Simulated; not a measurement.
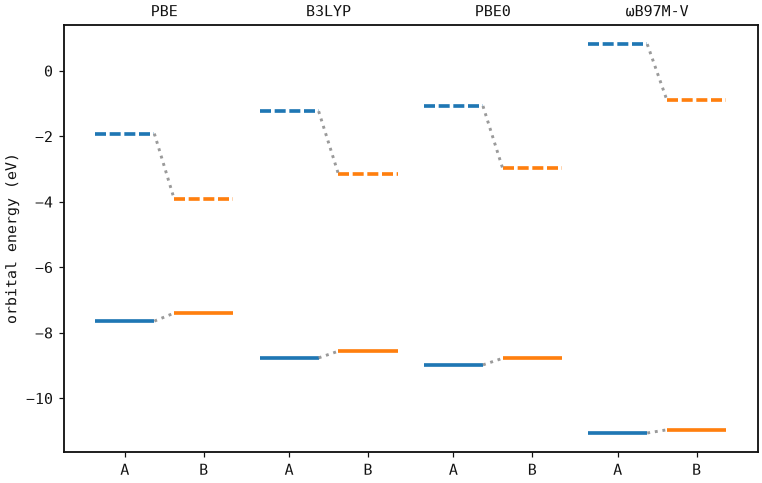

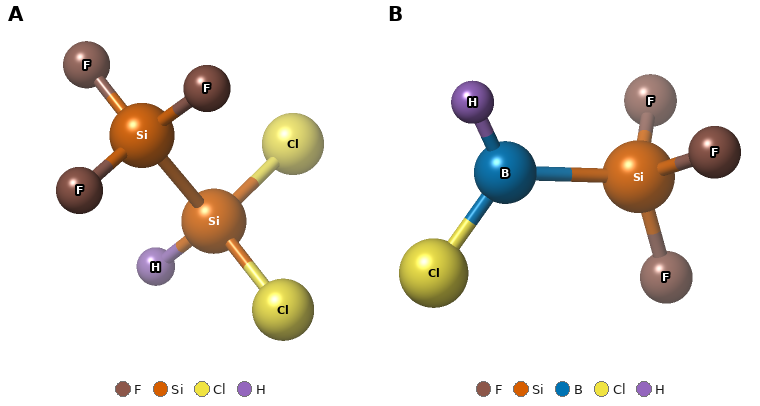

One change: A, Si₂HCl₂F₃ (SMILES F[Si](F)(F)[SiH](Cl)Cl), becomes B, BSiHClF₃ (SMILES F[Si](F)(F)BCl). SiHCl₂ (bound through Si) on Si is replaced by BHCl (bound through B). HOMO (solid) and LUMO (dashed) computed in def2-TZVPP at PBE0-D4/def2-TZVP geometries, both minima by their frequencies, gas phase. Empty levels above zero depend strongly on the basis.

What does the change do to HOMO and LUMO?

PBE: the HOMO rises by 0.25 eV, the LUMO falls by 1.99 eV, and the separation goes from 5.73 to 3.50 eV. B3LYP: the HOMO rises by 0.20 eV, the LUMO falls by 1.91 eV, and the separation goes from 7.53 to 5.42 eV. PBE0: the HOMO rises by 0.20 eV, the LUMO falls by 1.91 eV, and the separation goes from 7.91 to 5.80 eV. ωB97M-V: the HOMO rises by 0.10 eV, the LUMO falls by 1.71 eV, and the separation goes from 11.88 to 10.07 eV.

Do the functionals agree on the effect?

They agree on the direction for both levels; the HOMO shift lies between 0.10 and 0.25 eV and the LUMO shift between −1.99 and −1.71 eV, while the separations themselves differ by up to 6.6 eV between functionals.
